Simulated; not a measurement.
# Simulated STM of Co monolayer on Ir(100), started ferromagnetic, part 2 of 3

What would an STM show on Co monolayer on Ir(100), started ferromagnetic at several biases?

Plane-wave DFT, PBE, built-in PAW (the session's first sound run).

So far, work function, upper face (eV): step 2 (relaxation) 4.38.

## (3) Images and spectra

This step: plane-wave DFT, PBE, built-in PAW; Tersoff-Hamann images.

In the Tersoff-Hamann model the current follows the density of the states between the Fermi level and the bias, at the tip's place. That density is a faint tail, so the mesh is dense, empty bands are added and converged tightly, and narrow windows give the spectrum.

The input, input.yaml:

```yaml
crystal:
  lattice:
    - [3.84, 0.0, 0.0]
    - [0.0, 3.84, 0.0]
    - [0.0, 0.0, 24.5574468085]
  atoms:
    - { symbol: Ir, position: [0.0, 0.0, 0.3461271877] }
    - { symbol: Ir, position: [0.5, 0.5, 0.3461271877] }
    - { symbol: Ir, position: [0.0, 0.5, 0.4243112112] }
    - { symbol: Ir, position: [0.5, 0.0, 0.4243112112] }
    - { symbol: Ir, position: [0.0, 0.0, 0.5033970057] }
    - { symbol: Ir, position: [0.5, 0.5, 0.5033970057] }
    - { symbol: Ir, position: [0.0, 0.5, 0.5838544512] }
    - { symbol: Ir, position: [0.5, 0.0, 0.5838544512] }
    - { symbol: Co, position: [0.0, 0.0, 0.6511879812], spin: 3.0 }
    - { symbol: Co, position: [0.5, 0.5, 0.6511879812], spin: 3.0 }
magnetization:
  spin_polarized: true
kpoints:
  mp_grid: { grid: [16, 16, 1] }
hamiltonian:
  xc: pbe
scf:
  occupations: { method: fermi_dirac, width: 0.05 }
  convergence: { dr2_threshold: 1.0e-09 }
  n_extra_bands: 22
efield:
  axis: 3
  dipole_correction: true
  ramp_position: 0.97
  ramp_width: 0.06
output:
  band_densities:
    - { e_range: [-0.1, 0] }
    - { e_range: [-0.5, 0] }
    - { e_range: [-1.0, 0] }
    - { e_range: [0, 0.1] }
    - { e_range: [0, 0.5] }
    - { e_range: [0, 1.0] }
    - { e_range: [-2.0, -1.8] }
    - { e_range: [-1.8, -1.6] }
    - { e_range: [-1.6, -1.4] }
    - { e_range: [-1.4, -1.2] }
    - { e_range: [-1.2, -1.0] }
    - { e_range: [-1.0, -0.8] }
    - { e_range: [-0.8, -0.6] }
    - { e_range: [-0.6, -0.4] }
    - { e_range: [-0.4, -0.2] }
    - { e_range: [-0.2, 0.0] }
    - { e_range: [0.0, 0.2] }
    - { e_range: [0.2, 0.4] }
    - { e_range: [0.4, 0.6] }
    - { e_range: [0.6, 0.8] }
    - { e_range: [0.8, 1.0] }
    - { e_range: [1.0, 1.2] }
    - { e_range: [1.2, 1.4] }
    - { e_range: [1.4, 1.6] }
    - { e_range: [1.6, 1.8] }
    - { e_range: [1.8, 2.0] }
  band_residual_tolerance: 0.0001
  dos: { projected: true, e_range: [-5, 4] }
  write_potential: true
  write_density: true
  volumetric_format: npy
```

Started as:

```
$ dft run input.yaml --threads 4 --pin off --max-ram 6144MiB --backend cpu --events-out ev --progress --plain --runs-dir out
```

Numbers of over 12 decimals in the logs are rounded to 6 here.

What it wrote:

```text
[...]
Crystal: 10 atoms, lattice volume = 362.114 Å³
Basis set: ecut = 420 eV, 7099 PW (Γ)
Bands: 107, of which v1, the nominal top of the filled ones, is band 85 counted from 1 (84 counted from 0)
Symmetry: 16 space group operations
k-points: 45 of 256
[...]
Starting moments: Σ|m| = 6 μB on 2 of 10 sites
[...]
SCF iter   1: F=—  HF=-105729.994194 eV  |F-HF|=—  |Δ(HF+E_count)|=         —  Δρ=2.32e-2 (↑2.32e-2 ↓1.84e-2)  dr2=9.30e0  dr2_m=6.24e-1  M=5.255 μB ∫|m|=5.539 μB  β_m=1.00  ethr=3.10e-3  p=0.000 e·Å  D=2.62e-7 V/Å  ΔV_dip=-0.00 eV  dr2_dipole=1.83e-1  V_vac-E_F(+/−)=6.64/6.64 eV  ⟨swp⟩=8.0  Hψ=42754  notcnv=0  defer=161
[...]
SCF iter  19: F=-105729.556343 eV  HF=-105729.556343 eV  |F-HF|=1.75e-10  |Δ(HF+E_count)|=  3.06e-10  Δρ=9.91e-8 (↑2.33e-8 ↓9.91e-8)  dr2=1.37e-10  dr2_m=6.87e-12  M=4.119 μB ∫|m|=4.785 μB  ethr=1.00e-12  p=0.097 e·Å  D=4.84e-2 V/Å  ΔV_dip=-1.19 eV  dr2_dipole=5.13e-11  V_vac-E_F(+/−)=4.37/5.56 eV  ⟨swp⟩=15.6  Hψ=37807  notcnv=0
SCF 1 converged in 19 iterations: F = -105729.556343 eV  dr2 = 1.37e-10
[...]
SCF converged after 19 iterations
Magnetization: 4.1188 μB (87.0594 up, 82.9406 down)
Absolute magnetization: 4.7885 μB (∫|ρ↑−ρ↓|, with the PAW one-centre terms)
[...]
Per-site moments (μB) at R_I (Å): [(0.043639, 1.120057), (0.043639, 1.120057), (-0.00622253, 1.120057), (-0.00622253, 1.120057), (-0.087246, 1.120057), (-0.087246, 1.120057), (0.266114, 1.045229), (0.266114, 1.045229), (1.834080, 1.045229), (1.834080, 1.045229)]
Free energy (F): -105729.556343 eV
[...]
Internal energy: -105729.443240 eV  (E = F + TS)
E sigma→0 (E₀):  -105729.499791 eV
Entropy (-TS):   -0.113103 eV (-11.310 meV/atom)
Fermi energy:    6.085324 eV
Dipole field:    D = 0.048449 V/Å  (p = 0.096956 e·Å, saw-weighted, corrected)
Work function:   Φ+ = 4.3659 eV   Φ− = 5.5557 eV
[...]
--- Band table (eV; the first three rows and the last of 90) ---
  k-point 0 ↑: bands = [... 81 lower, 5.9549, 6.0323, 6.0323, 6.5398, 6.5520, 6.6039, 6.7483, 7.0685, ... 18 higher]
  k-point 1 ↑: bands = [... 81 lower, 5.9697, 6.0323, 6.0421, 6.5064, 6.5108, 6.5319, 6.6463, 7.0334, ... 18 higher]
  k-point 2 ↑: bands = [... 81 lower, 5.8601, 5.9105, 6.0158, 6.3243, 6.3891, 6.4899, 6.5397, 6.7170, ... 18 higher]
  k-point 44 ↓: bands = [... 81 lower, 6.2364, 6.3036, 6.3036, 6.5075, 6.5075, 6.6453, 6.6453, 6.9774, ... 18 higher]
--- Band densities, each state counted as filled ---
  window                                       electrons  max residual (eV)  cut levels
  e_range: [-0.1, 0]                 0.601562 + 0.609375             4.0e-6           0
  e_range: [-0.5, 0]                 3.003906 + 3.621094             4.0e-6           0
  e_range: [-1, 0]                   6.261719 + 8.265625             4.0e-6           0
  e_range: [0, 0.1]                  0.671875 + 0.937500             6.9e-6           0
  e_range: [0, 0.5]                  2.640625 + 3.921875             1.8e-5           0
  e_range: [0, 1]                    5.464844 + 8.285156             3.9e-5           0
  e_range: [-2, -1.8]                1.476562 + 1.140625             2.6e-6           0
  e_range: [-1.8, -1.6]              1.320312 + 1.105469             2.0e-6           0
  e_range: [-1.6, -1.4]              1.992188 + 0.863281             2.1e-6           0
  e_range: [-1.4, -1.2]              1.441406 + 0.941406             1.8e-6           0
  e_range: [-1.2, -1]                1.250000 + 1.566406             1.5e-6           0
  e_range: [-1, -0.8]                1.289062 + 2.066406             2.1e-6           0
  e_range: [-0.8, -0.6]              1.343750 + 1.828125             2.4e-6           0
  e_range: [-0.6, -0.4]              1.093750 + 1.593750             2.1e-6           0
  e_range: [-0.4, -0.2]              1.382812 + 1.320312             2.8e-6           0
  e_range: [-0.2, 0]                 1.152344 + 1.457031             4.0e-6           0
  e_range: [0, 0.2]                  1.101562 + 1.757812             1.5e-5           0
  e_range: [0.2, 0.4]                0.875000 + 1.421875             1.5e-5           0
  e_range: [0.4, 0.6]                1.011719 + 1.734375             3.5e-5           0
  e_range: [0.6, 0.8]                1.160156 + 1.757812             3.9e-5           0
  e_range: [0.8, 1]                  1.316406 + 1.613281             3.4e-5           0
  e_range: [1, 1.2]                  0.953125 + 1.667969             2.9e-5           0
  e_range: [1.2, 1.4]                0.437500 + 0.773438             3.6e-5           0
  e_range: [1.4, 1.6]                0.222656 + 0.355469             3.2e-5           0
  e_range: [1.6, 1.8]                0.542969 + 0.160156             3.5e-5           0
  e_range: [1.8, 2]                  0.203125 + 0.539062             2.7e-5           0
```

The job ended after 2.4 min (4 threads of Intel Xeon Platinum 8488C (Sapphire Rapids), shared host; peak memory 3.6 GiB; 9.3 min of CPU time).

Reading the cycles: dr2 is the Hartree energy of the density residual (eV), the measure of convergence; HF is the Harris–Foulkes estimate of the energy, which meets the free energy F at convergence.

This step gave:

```
energy at zero smearing        : -105729.4998 eV
total moment                   : 4.119 μB
work function, upper face      : 4.366 eV
work function, lower face      : 5.556 eV
dipole along the normal        : 0.09696 e·Å
decay constant at -0.1 V       : 1.047 Å⁻¹
decay constant at -0.5 V       : 1.084 Å⁻¹
decay constant at -1 V         : 1.127 Å⁻¹
decay constant at +0.1 V       : 1.092 Å⁻¹
decay constant at +0.5 V       : 1.080 Å⁻¹
decay constant at +1 V         : 1.050 Å⁻¹
step between the vacuum levels : -1.190 eV
```

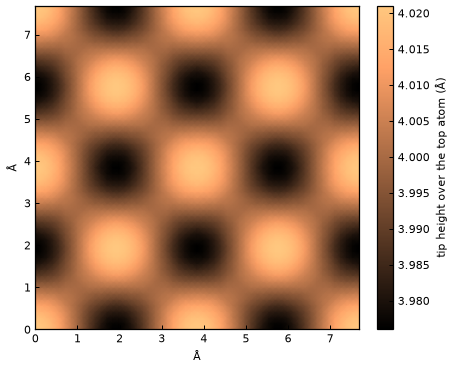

Tip height over the top atom over a1 and a2. Constant current at the density 7.184e-06 e/Å^3, sample bias +0.1 V, tip polarisation 0.4 along the up spin. The cell is repeated, with its origin at the lower left corner.

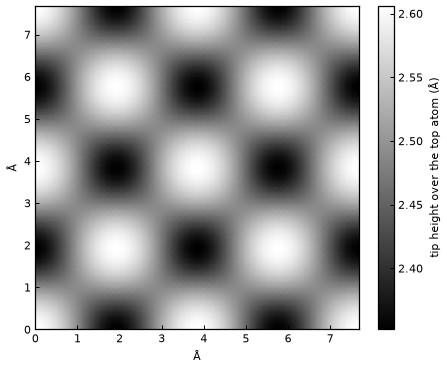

Tip height over the top atom over a1 and a2. Constant current at the density 1.058e-03 e/Å^3, sample bias +0.5 V. The cell is repeated, with its origin at the lower left corner.

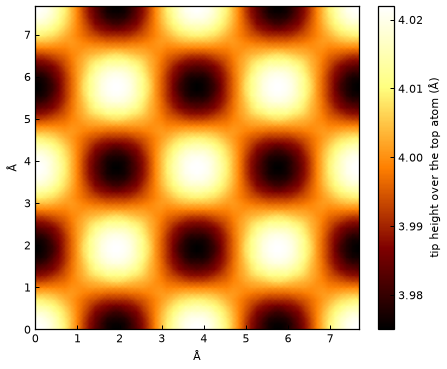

Tip height over the top atom over a1 and a2. Constant current at the density 4.546e-05 e/Å^3, sample bias +0.5 V. The cell is repeated, with its origin at the lower left corner.

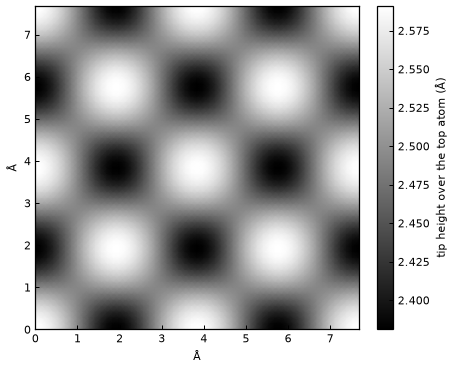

Tip height over the top atom over a1 and a2. Constant current at the density 1.567e-03 e/Å^3, sample bias +1 V, tip polarisation 0.4 along the up spin. The cell is repeated, with its origin at the lower left corner.

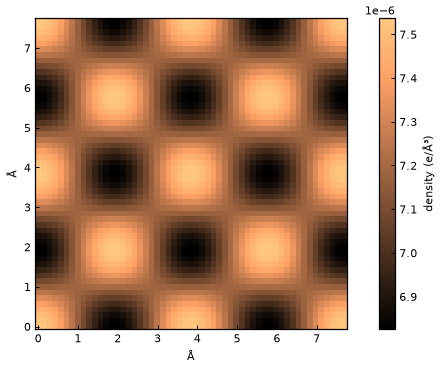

Density over a1 and a2. Constant height 4 Å over the top atom, sample bias +0.1 V, tip polarisation 0.4 along the up spin. The cell is repeated, with its origin at the lower left corner.

Local density of states 4 A over the top atom against energy, zero at the Fermi level; values in e/(Å³ eV):

| energy (eV) | mean over the cell | over the first top atom | over the second top atom | over Co (atom 9) | over Ir (atom 7) |
| --- | --- | --- | --- | --- | --- |
| -1.90 | 1.4e-5 | 1.4e-5 | 1.4e-5 | 1.4e-5 | 1.3e-5 |
| -1.70 | 5.2e-6 | 4.9e-6 | 4.9e-6 | 4.9e-6 | 5.4e-6 |
| -1.50 | 1.9e-5 | 2.0e-5 | 2.0e-5 | 2.0e-5 | 1.8e-5 |
| -1.30 | 1.4e-5 | 1.4e-5 | 1.4e-5 | 1.4e-5 | 1.3e-5 |
| -1.10 | 1.9e-5 | 1.8e-5 | 1.8e-5 | 1.8e-5 | 2.0e-5 |
| -0.90 | 2.2e-5 | 2.1e-5 | 2.1e-5 | 2.1e-5 | 2.3e-5 |
| -0.70 | 2.6e-5 | 2.4e-5 | 2.4e-5 | 2.4e-5 | 2.7e-5 |
| -0.50 | 2.8e-5 | 2.7e-5 | 2.7e-5 | 2.7e-5 | 2.9e-5 |
| -0.30 | 5.5e-5 | 5.4e-5 | 5.4e-5 | 5.4e-5 | 5.5e-5 |
| -0.10 | 1.1e-4 | 1.1e-4 | 1.1e-4 | 1.1e-4 | 1.1e-4 |
| -0.05 | 1.0e-4 | 1.0e-4 | 1.0e-4 | 1.0e-4 | 9.9e-5 |
| 0.05 | 1.0e-4 | 1.1e-4 | 1.1e-4 | 1.1e-4 | 9.9e-5 |
| 0.10 | 9.5e-5 | 1.0e-4 | 1.0e-4 | 1.0e-4 | 9.0e-5 |
| 0.30 | 9.5e-5 | 9.9e-5 | 9.9e-5 | 9.9e-5 | 9.1e-5 |
| 0.50 | 6.3e-5 | 6.8e-5 | 6.8e-5 | 6.8e-5 | 5.7e-5 |
| 0.70 | 7.5e-5 | 7.9e-5 | 7.9e-5 | 7.9e-5 | 7.1e-5 |
| 0.90 | 8.8e-5 | 9.0e-5 | 9.0e-5 | 9.0e-5 | 8.6e-5 |
| 1.10 | 1.5e-4 | 1.5e-4 | 1.5e-4 | 1.5e-4 | 1.4e-4 |
| 1.30 | 1.5e-4 | 1.5e-4 | 1.5e-4 | 1.5e-4 | 1.5e-4 |
| 1.50 | 9.5e-5 | 9.8e-5 | 9.8e-5 | 9.8e-5 | 9.3e-5 |
| 1.70 | 2.6e-4 | 2.7e-4 | 2.7e-4 | 2.7e-4 | 2.6e-4 |
| 1.90 | 2.6e-4 | 2.6e-4 | 2.6e-4 | 2.6e-4 | 2.5e-4 |

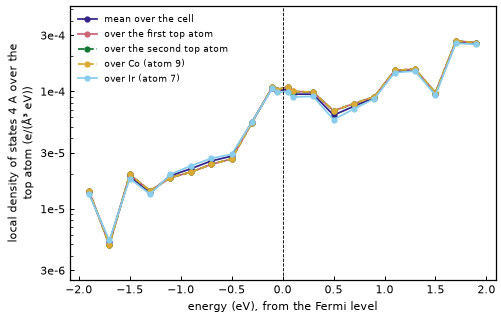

Local density of states 4 A over the top atom, plotted against energy.

Table of spin polarisation of the vacuum states at 4 A by energy, zero at the Fermi level:

| energy (eV) | mean over the cell | over the first top atom | over the second top atom | over Co (atom 9) | over Ir (atom 7) |
| --- | --- | --- | --- | --- | --- |
| -1.90 | 0.873 | 0.884 | 0.883 | 0.884 | 0.863 |
| -1.70 | 0.579 | 0.566 | 0.566 | 0.566 | 0.592 |
| -1.50 | 0.785 | 0.793 | 0.793 | 0.793 | 0.779 |
| -1.30 | 0.827 | 0.837 | 0.837 | 0.837 | 0.818 |
| -1.10 | -0.266 | -0.201 | -0.202 | -0.201 | -0.326 |
| -0.90 | 0.259 | 0.407 | 0.405 | 0.407 | 0.138 |
| -0.70 | -0.231 | -0.155 | -0.156 | -0.155 | -0.291 |
| -0.50 | -0.217 | -0.165 | -0.166 | -0.165 | -0.255 |
| -0.30 | -0.398 | -0.380 | -0.380 | -0.380 | -0.414 |
| -0.10 | -0.841 | -0.840 | -0.840 | -0.840 | -0.843 |
| -0.05 | -0.704 | -0.705 | -0.705 | -0.705 | -0.704 |
| 0.05 | -0.775 | -0.776 | -0.776 | -0.776 | -0.774 |
| 0.10 | -0.673 | -0.680 | -0.680 | -0.680 | -0.666 |
| 0.30 | -0.0810 | -0.102 | -0.102 | -0.102 | -0.0585 |
| 0.50 | -0.265 | -0.309 | -0.308 | -0.309 | -0.216 |
| 0.70 | 0.0371 | 0.00920 | 0.00958 | 0.00920 | 0.0645 |
| 0.90 | 0.00845 | 0.00971 | 0.00969 | 0.00971 | 0.00808 |
| 1.10 | 0.542 | 0.538 | 0.538 | 0.538 | 0.547 |
| 1.30 | -0.0881 | -0.0788 | -0.0790 | -0.0788 | -0.0958 |
| 1.50 | -0.179 | -0.186 | -0.186 | -0.186 | -0.171 |
| 1.70 | 0.745 | 0.750 | 0.750 | 0.750 | 0.740 |
| 1.90 | -0.559 | -0.556 | -0.556 | -0.556 | -0.561 |

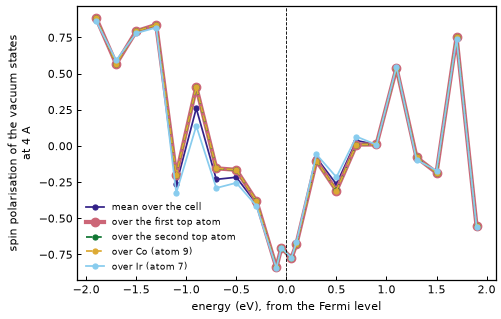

Spin polarisation of the vacuum states at 4 A, plotted against energy.

States from -1 to 0 eV. The planar mean of the window's density by height over the top atom:

| height over the top atom (Å) | planar mean of the window's density (e/Å³) |
| --- | --- |
| 1.50 | 0.0116 |
| 1.75 | 0.00687 |
| 2.00 | 0.00400 |
| 2.25 | 0.00232 |
| 2.50 | 0.00134 |
| 2.75 | 7.7e-4 |
| 3.00 | 4.5e-4 |
| 3.25 | 2.6e-4 |
| 3.50 | 1.5e-4 |
| 3.75 | 8.4e-5 |
| 4.00 | 4.8e-5 |
| 4.25 | 2.7e-5 |
| 4.50 | 1.5e-5 |
| 4.75 | 8.7e-6 |
| 5.00 | 4.9e-6 |
| 5.25 | 2.8e-6 |
| 5.50 | 1.6e-6 |
| 5.75 | 8.8e-7 |
| 6.00 | 5.0e-7 |
| 6.25 | 2.8e-7 |
| 6.50 | 1.6e-7 |
| 6.75 | 8.9e-8 |
| 7.00 | 5.0e-8 |

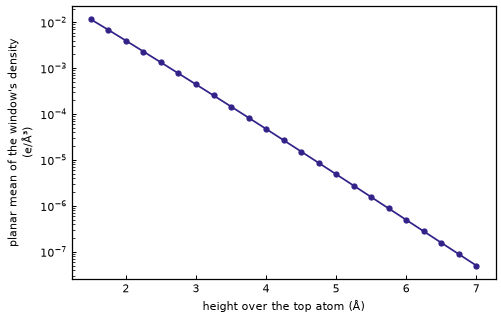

Planar mean of the window's density, plotted against height over the top atom.

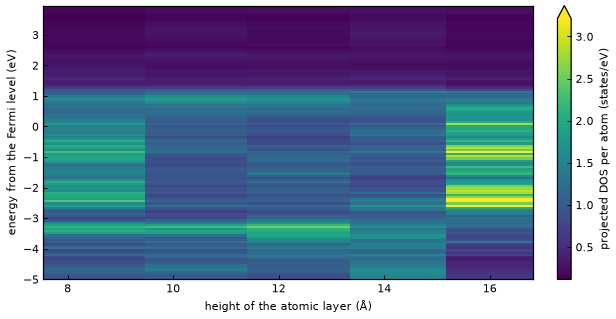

Projected DOS per atom over height of the atomic layer and energy from the Fermi level. Layers: Ir2 Ir2 Ir2 Ir2 Co2 from below.

Site moment by atom:

| atom | site moment (μB) |
| --- | --- |
| Ir1 | 0.04 |
| Ir2 | 0.04 |
| Ir3 | -0.01 |
| Ir4 | -0.01 |
| Ir5 | -0.09 |
| Ir6 | -0.09 |
| Ir7 | 0.27 |
| Ir8 | 0.27 |
| Co9 | 1.83 |
| Co10 | 1.83 |

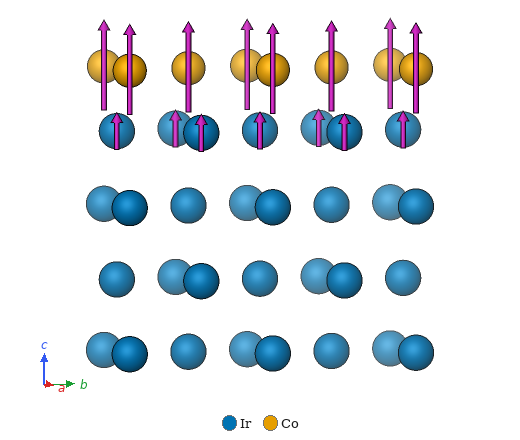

Site moment as arrows, the longest 1.83 μB. Up and down stand for the sign. Arrows give size and sign along the axis of quantisation, drawn up and down the page. Each arrow also spans its atom, so small moments look longer than they are. 1×2×1 cells are drawn. Some periodic images of atoms are drawn too.

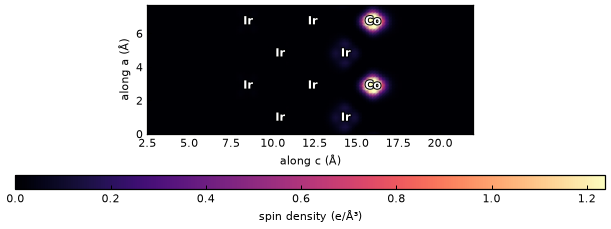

Spin density in the ca plane at fractional y = 0.000, with atoms of Ir and Co within 0.2 Å of it. The map starts off the cell's origin, so that atoms lie inside it. The far vacuum is left out of the map.

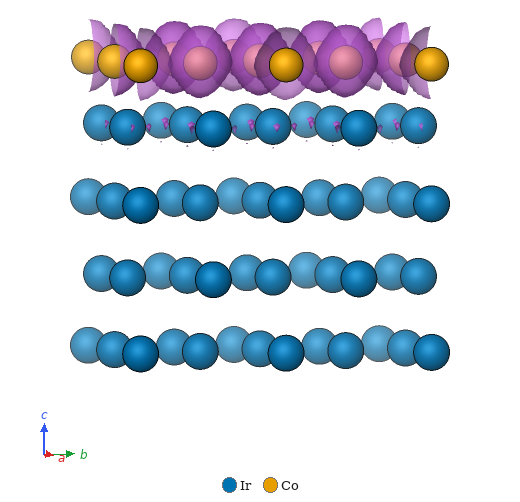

Surface of spin density = 0.13 e/Å³, which holds about 70 % of the integral of its size. 2×2×1 cells are drawn.

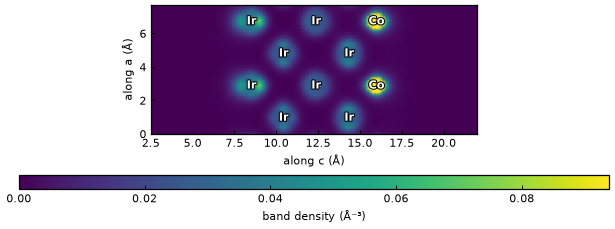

Band density in the ca plane at fractional y = 0.000, with atoms of Ir and Co within 0.2 Å of it. The map starts off the cell's origin, so that atoms lie inside it. The far vacuum is left out of the map.

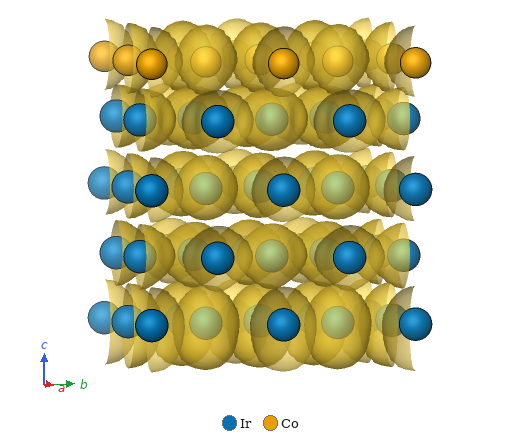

Surface of band density = 0.0092 Å⁻³, which holds about 70 % of the integral of its size. 2×2×1 cells are drawn.

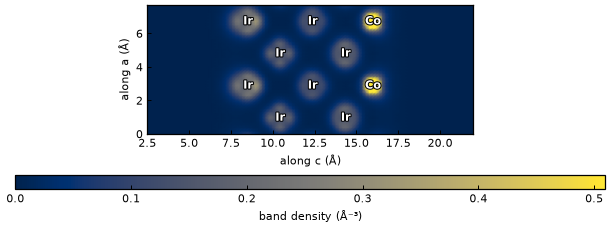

Band density in the ca plane at fractional y = 0.000, with atoms of Ir and Co within 0.2 Å of it. The map starts off the cell's origin, so that atoms lie inside it. The far vacuum is left out of the map.

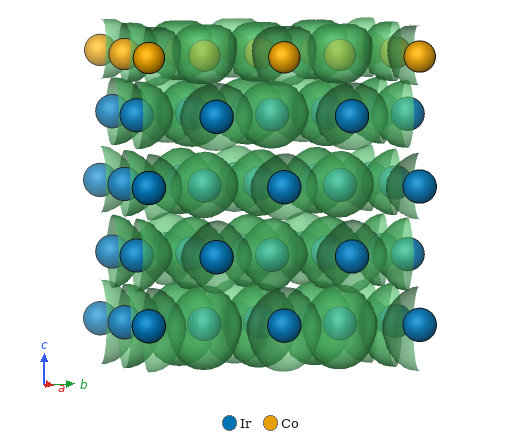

Surface of band density = 0.048 Å⁻³, which holds about 70 % of the integral of its size. 2×2×1 cells are drawn.

By hand: a state at energy E under a flat barrier decays with κ = 0.512 √(barrier in eV) Å⁻¹. For the window at +0.1 V the mean barrier is 4.37 − (+0.05) = 4.32 eV, so κ = 1.06 Å⁻¹ for states at the zone centre; the fit gives 1.09 Å⁻¹. It is larger, as for states with momentum along the surface, which decay faster.

Over the biases and setpoints the corrugation runs from 0.0040 to 0.27 Å.

(Continued in part 3 of 3.)

[Logs are printed without paths, hosts, clocks, repeated set-up lines and the standing remarks that a program may print on its own settings, such as how far it seeks lower states.]

[Hosts, paths, dates, database ids (printed as entryN), source tags and the programs' standing remarks are cut or masked in the printed files.]
